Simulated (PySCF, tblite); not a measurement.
# C₆H₁₃BNP: geometry, infrared bands and NMR shifts, part 2 of 2

tblite 0.8.0 and PySCF 2.14.0. Atoms count from 0.

## (3) Vibrational analysis with GFN2-xTB

Job settings and geometry (Å):

```
{"job": {"kind": "ir", "xc": "GFN2-xTB", "basis": "xTB"}, "charge": 0, "multiplicity": 1}
C     -2.928231     0.756479     1.030588
C     -1.813217     0.282408     0.471055
C     -1.867650    -0.848111    -0.510113
C     -0.527943     0.860589     0.826087
C      0.683180     0.560505     0.338068
C      1.882370     1.310563     0.865413
B      1.082130    -0.511382    -0.737346
N      1.318255    -0.138864    -2.048600
P      1.373894    -2.356227    -0.246735
H     -3.898840     0.353305     0.796302
H     -2.909060     1.564616     1.742595
H     -1.317852    -1.706751    -0.123805
H     -1.411716    -0.557581    -1.454553
H     -2.896853    -1.147828    -0.692922
H     -0.598534     1.640324     1.579058
H      2.372907     1.853119     0.056801
H      1.600385     2.018218     1.642442
H      2.612315     0.612848     1.276852
H      1.165572     0.793565    -2.397303
H      1.617523    -0.778061    -2.767643
H      1.770553    -2.116873     1.058484
H      2.680402    -2.425477    -0.705575
```

The program printed:

```text
mode    cm-1     km/mol
  1      30.8      1.38
  2      37.2      0.69
  3      77.5      5.87
  4     114.3      0.82
  5     120.8      0.53
  6     141.2      1.25
  7     177.7      0.34
  8     200.4      0.86
  9     210.7      1.26
 10     235.6      0.44
 11     329.5      1.32
 12     395.0      7.49
 13     423.3      6.83
 14     465.8      4.40
 15     506.4      0.50
 16     536.0      2.58
 17     563.2      9.26
 18     602.9      2.21
 19     617.8    165.83
 20     687.8      0.39
 21     723.1     16.23
 22     755.2      3.37
 23     777.5      2.53
 24     870.0     28.56
 25     879.5      0.49
 26     891.9      2.24
 27     961.7      7.00
 28    1006.6    108.25
 29    1015.6      1.73
 30    1023.0      7.96
 31    1035.3      3.34
 32    1037.8     13.26
 33    1139.9     26.86
 34    1152.0     11.40
 35    1317.7     14.71
 36    1321.3     39.52
 37    1365.5     75.45
 38    1393.7      3.70
 39    1399.5      2.89
 40    1427.5      5.70
 41    1474.1      4.32
 42    1479.5      7.74
 43    1480.1      5.64
 44    1490.2      2.67
 45    1533.7    105.10
 46    1655.1      9.21
 47    1668.8     11.83
 48    2281.2    123.34
 49    2371.2    178.96
 50    2984.8     34.54
 51    2993.9     31.70
 52    3001.4     34.12
 53    3006.0     55.78
 54    3021.2     48.00
 55    3025.2     35.97
 56    3037.3     27.30
 57    3100.3     27.16
 58    3123.9     54.82
 59    3465.9      1.41
 60    3498.5      0.79
```

The strongest bands and the atoms that carry them (share of the mass-weighted mode):

```csv
cm⁻¹,km/mol,atoms
618,165.8,"H18 51 %, H19 22 %, N7 19 %"
1007,108.2,"B6 34 %, H18 12 %"
1366,75.5,"B6 42 %, N7 11 %"
1534,105.1,"H19 39 %, H18 39 %, N7 18 %"
2281,123.3,"H21 60 %, H20 37 %"
2371,179.0,"H20 60 %, H21 37 %"
3006,55.8,H14 83 %
3124,54.8,"H9 53 %, H10 37 %"
```

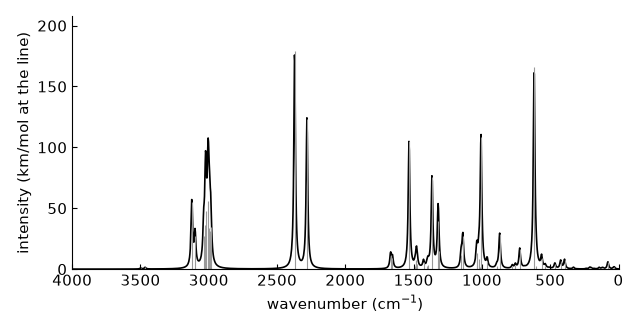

The infrared spectrum from these modes, unscaled. Lines are broadened to a width of 14 cm⁻¹ (Lorentzian).

## (4) Nuclear shieldings: PBE0/pcSseg-1

Same as in step 3 but for these lines:

```diff
@@ -1,2 +1,2 @@
-{"job": {"kind": "ir", "xc": "GFN2-xTB", "basis": "xTB"}, "charge": 0, "multiplicity": 1}
+{"job": {"kind": "nmr", "xc": "PBE0", "basis": "pcSseg-1"}, "charge": 0, "multiplicity": 1}
 C     -2.928231     0.756479     1.030588
```

With the program's defaults for keys left out, this is: GIAO PBE0/pcSseg-1 NMR shielding, non-relativistic, gas phase.

The program printed:

```text
coarse grid: 18352 points
cycle   1  E = -656.7403392803  dE =  1.003e+00  |g| = 5.115e-01  |ddm| = 4.249e+00
cycle   2  E = -656.7378688753  dE =  2.470e-03  |g| = 5.407e-01  |ddm| = 1.051e+00
cycle   3  E = -656.8102468873  dE = -7.238e-02  |g| = 6.800e-02  |ddm| = 5.808e-01
cycle   4  E = -656.8110637729  dE = -8.169e-04  |g| = 3.942e-02  |ddm| = 1.059e-01
cycle   5  E = -656.8114280556  dE = -3.643e-04  |g| = 1.055e-02  |ddm| = 4.073e-02
cycle   6  E = -656.8114546760  dE = -2.662e-05  |g| = 4.234e-03  |ddm| = 1.421e-02
cycle   7  E = -656.8114590147  dE = -4.339e-06  |g| = 7.753e-04  |ddm| = 5.133e-03
final grid: 171216 points
cycle   8  E = -656.8615157284  dE = -4.987e-05  |g| = 9.929e-03  |ddm| = 4.699e-02
cycle   9  E = -656.8615066815  dE =  9.047e-06  |g| = 1.167e-02  |ddm| = 2.171e-02
cycle  10  E = -656.8615406810  dE = -3.400e-05  |g| = 1.608e-03  |ddm| = 1.251e-02
cycle  11  E = -656.8615413303  dE = -6.493e-07  |g| = 3.190e-04  |ddm| = 1.772e-03
cycle  12  E = -656.8615413515  dE = -2.113e-08  |g| = 1.737e-04  |ddm| = 4.221e-04
cycle  13  E = -656.8615413585  dE = -7.046e-09  |g| = 2.446e-05  |ddm| = 1.665e-04
cycle  14  E = -656.8615413586  dE = -1.480e-10  |g| = 7.450e-06  |ddm| = 4.243e-05
converged SCF energy = -656.8615413586

GIAO shielding tensors (ppm)
atom      isotropic    diamagn.    paramagn.     s11        s22        s33       span
  0 C       65.084     250.984    -185.900    -32.572     87.179    140.645    173.217
  1 C       34.948     260.667    -225.719    -81.833     26.397    160.279    242.112
  2 C      161.926     250.351     -88.425    150.076    157.667    178.036     27.960
  3 C       44.939     255.267    -210.329    -43.967     64.094    114.688    158.655
  4 C       37.479     261.780    -224.300    -69.578     23.077    158.940    228.517
  5 C      159.064     248.045     -88.981    139.469    152.805    184.917     45.447
  6 B       51.754     197.973    -146.218      9.751     25.507    120.005    110.254
  7 N      151.824     317.403    -165.578     59.762    188.879    206.833    147.071
  8 P      571.803     968.182    -396.379    497.746    582.428    635.235    137.489
  9 H       26.596      30.306      -3.710     23.755     25.203     30.831      7.076
 10 H       26.694      31.762      -5.068     23.714     25.301     31.067      7.353
 11 H       29.249      31.659      -2.410     23.537     28.668     35.541     12.004
 12 H       29.556      32.329      -2.773     24.871     29.758     34.039      9.168
 13 H       29.953      30.498      -0.545     25.642     28.980     35.237      9.596
 14 H       25.407      36.324     -10.917     23.185     23.527     29.509      6.325
 15 H       29.805      30.025      -0.219     25.461     28.870     35.085      9.624
 16 H       29.942      31.282      -1.340     26.208     28.588     35.029      8.821
 17 H       29.474      30.054      -0.580     25.232     29.301     33.889      8.658
 18 H       27.573      32.745      -5.172     23.313     24.709     34.697     11.384
 19 H       27.524      30.782      -3.258     22.740     25.607     34.225     11.484
 20 H       30.076      31.081      -1.004     25.255     28.829     36.145     10.890
 21 H       29.861      30.233      -0.371     25.105     26.876     37.603     12.498
```

It took 1.7 min on 1 thread of Arm Neoverse N1, shared host; peak memory 0.99 GiB.

The references, computed at this level on geometries of the same kind, shield at (ppm): 1H TMS 31.72, 13C TMS 186.9, 15N NH3 267.7, 31P H3PO4 318.4, 11B BF3·OEt2 100.1. Their shielding less the atom's gives the shift. The references are single molecules in the gas phase, so shifts against H2O, NH3, PH3, H3PO4 or CFCl3 are not on the usual liquid scales and can be off by tens of ppm. Atoms listed in one row are averaged.

```csv
atoms,environment,σ (ppm),δ (ppm),δ scaled to CDCl3
C1,fully substituted alkene carbon,34.9,152.0,146.4
C4,fully substituted alkene carbon,37.5,149.4,143.9
C3,alkene CH,44.9,142.0,136.7
C0,terminal =CH2 carbon,65.1,121.8,117.0
C5,allylic methyl carbon,159.1,27.9,25.3
C2,allylic methyl carbon,161.9,25.0,22.5
H14,hydrogen on an alkene CH,25.41,6.31,6.05
H9,hydrogen on a terminal =CH2 carbon,26.60,5.12,4.93
H10,hydrogen on a terminal =CH2 carbon,26.69,5.02,4.84
"H18, H19",hydrogen on a nitrogen bonded to B,27.55,4.17,–
"H11, H12, H13",hydrogen on an allylic methyl carbon,29.59,2.13,2.11
"H15, H16, H17",hydrogen on an allylic methyl carbon,29.74,1.98,1.97
"H20, H21",hydrogen on a phosphorus bonded to B,29.97,1.75,–
B6,"boron bonded to C, N, P",51.8,48.3,–
N7,"nitrogen bonded to B, 2 H",151.8,115.9,–
P8,"phosphorus bonded to B, 2 H",571.8,-253.4,–
```

The scaled column applies a straight-line fit of computed shieldings to shifts measured in CDCl3 (root-mean-square error 0.16 ppm for H, 1.9 ppm for C).

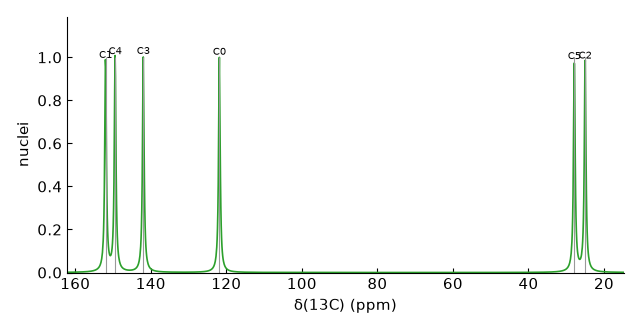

13C lines at the computed shifts, without couplings. Lines are broadened to a width of 0.51 ppm (Lorentzian).

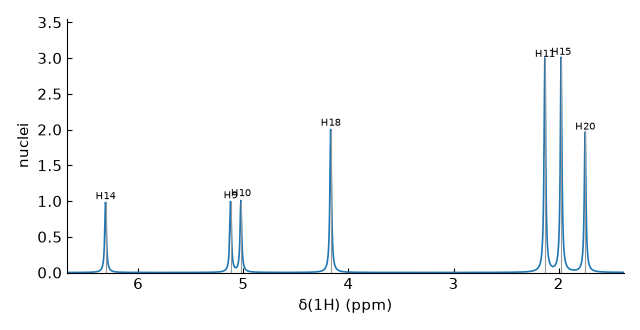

1H lines at the computed shifts, without couplings. Lines are broadened to a width of 0.02 ppm (Lorentzian).

The run also stored atomic charges by several schemes (e):

```csv
atoms,Mulliken,IAO,Hirshfeld,ESP fit
C0,-0.07,-0.34,-0.12,-0.70
C1,-0.43,0.03,0.01,0.51
C2,-0.17,-0.42,-0.12,-0.59
C3,0.00,-0.16,-0.06,-0.53
C4,-0.42,-0.11,-0.06,0.20
C5,-0.19,-0.40,-0.12,-0.53
B6,0.28,0.07,0.12,0.44
N7,-0.43,-0.52,-0.23,-0.99
P8,-0.10,0.03,-0.01,-0.43
```

Hirshfeld charges:

C0 -0.12; C1 0.01; C2 -0.12; C3 -0.06; C4 -0.06; C5 -0.12; B6 0.12; N7 -0.23; P8 -0.01; H9 0.04; H10 0.04; H11 0.03; H12 0.04; H13 0.05; H14 0.04; H15 0.04; H16 0.04; H17 0.04; H18 0.13; H19 0.13; H20 -0.01; H21 -0.02

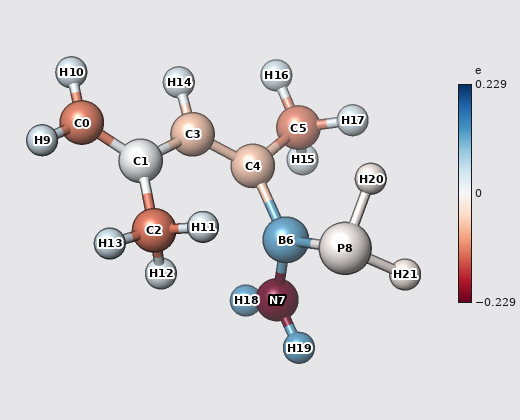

Hirshfeld charges, as colours on the atoms.

Mayer bond orders: C0–C1 1.91, C1–C2 1.07, C1–C3 1.10, C3–C4 1.82, C4–C5 1.07, C4–B6 0.89, B6–N7 1.36, B6–P8 1.07.

Orbitals, density, ELF and potential are computed afterwards from the orbital file.

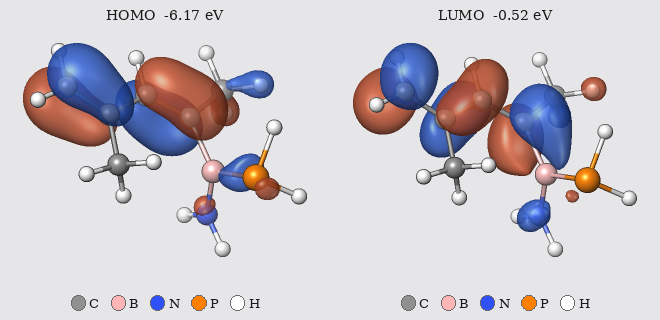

Frontier orbitals at PBE0/pcSseg-1; each surface holds 70 % of the orbital's density, blue and red mark the sign.

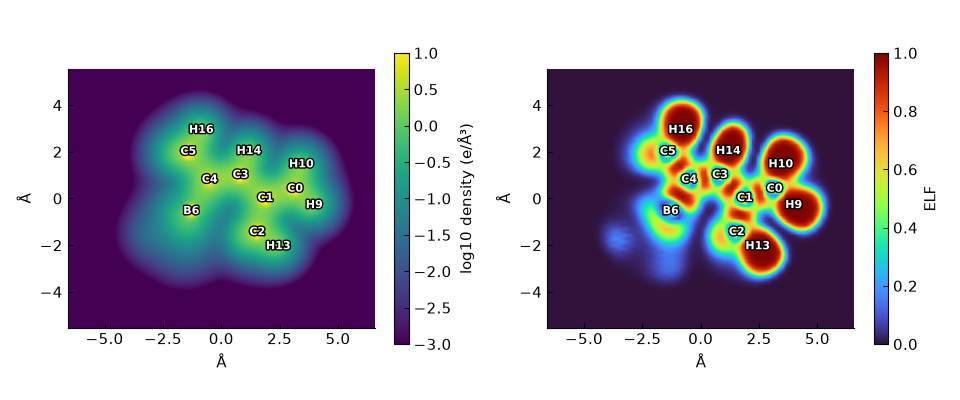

Density (left) and ELF (right) in a plane through or near 12 of the atoms.

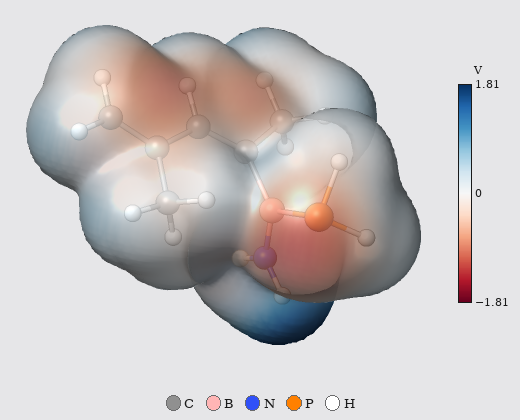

The potential that a unit positive charge feels on the 0.002 e/bohr³ surface, from -1.09 V near P8 to 1.81 V near H19.

## (5) Summary of results

The summary covers parts 1 to 2.

| quantity | value |
| --- | --- |
| strongest single infrared mode (GFN2-xTB) | 2371 cm⁻¹, 179 km/mol |
| zero-point energy (GFN2-xTB) | 111.0 kcal/mol |
| 13C shifts against TMS (PBE0/pcSseg-1) | 152.0, 149.4, 142.0, 121.8, 27.9, 25.0 ppm |
| 1H shifts against TMS (PBE0/pcSseg-1, means over atoms taken as alike) | 6.31, 5.12, 5.02, 4.17, 2.13, 1.98, 1.75 ppm |
| 11B shifts against BF3·OEt2 (PBE0/pcSseg-1) | 48.3 ppm |
| 15N shifts against NH3 (PBE0/pcSseg-1) | 115.9 ppm |
| 31P shifts against H3PO4 (PBE0/pcSseg-1) | -253.4 ppm |
| surface potential, least and greatest | -1.09 V and 1.81 V |

In words: Over 277 steps the energy fell by 1.087 eV; of the close pairs, B6–N7 changed most, 1.517 to 1.383 Å. No mode is imaginary among the 60: a minimum at this level. The strongest single mode, at 2371 cm⁻¹, moves mainly H20 and H21. GFN2-xTB is a fitted tight-binding method: band positions and strengths are rough. Its intensities can rank the bands wrongly. At PBE0/pcSseg-1: The widest tensor belongs to C1: span 242 ppm, with a paramagnetic part of -226 ppm. At PBE0/pcSseg-1, counted by nearest atom on the grid, the HOMO lies on C0, C4 about 24 % each; C3 16 %, the LUMO on C0, C4 about 21 % each; C1, C3 about 13 % each.
